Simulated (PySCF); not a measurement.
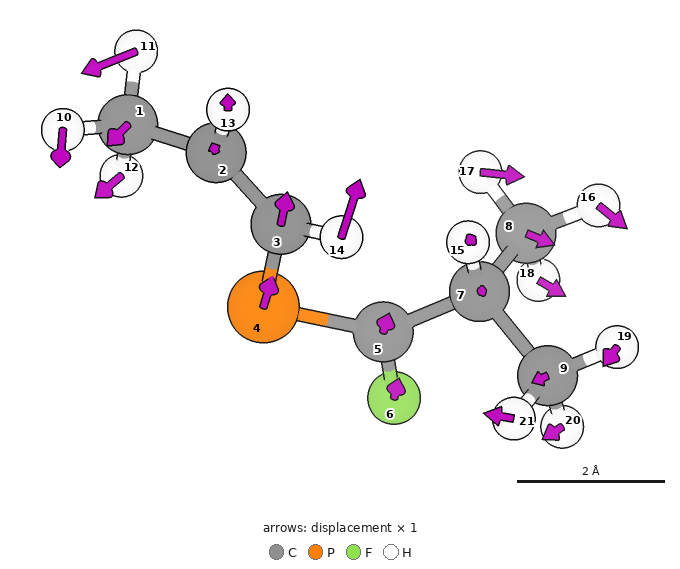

This is a relaxation of C$_{7}$H$_{12}$FP. The starting structure is drawn; purple arrows show the displacements, at their true length. The two geometries are superimposed by the best rigid fit.

Style: ball-and-stick. Shown from a free direction.

The start comes from GFN2-xTB. Its atoms were then displaced at random by about 0.01 Å.

These are results of PBE0-D3(BJ)/def2-SVP geometry optimisation, gas phase (PySCF), not measurements. 

**Describe the change and its energy.**

The largest move after the best rigid fit is that of H14, 1.03 Å. By element the largest moves are H 1.03 Å, P 0.57 Å, C 0.57 Å, F 0.37 Å. Some distances before and after: C1–H11 1.066 → 1.103 Å, P4–C5 1.719 → 1.692 Å, C1–C2 1.512 → 1.491 Å, C1–H10 1.084 → 1.103 Å. Bond angles that change, for instance: C2–C1–H12 108.7° → 112.6°, H10–C1–H11 110.0° → 106.4°, C3–P4–C5 100.5° → 102.8°. Among other motions, groups turn about C3–P4 by about 30°. The energy falls by 0.175 eV in 9 geometry steps. The run took 3.3 min on 1 thread of Arm Neoverse V1, on a shared host.
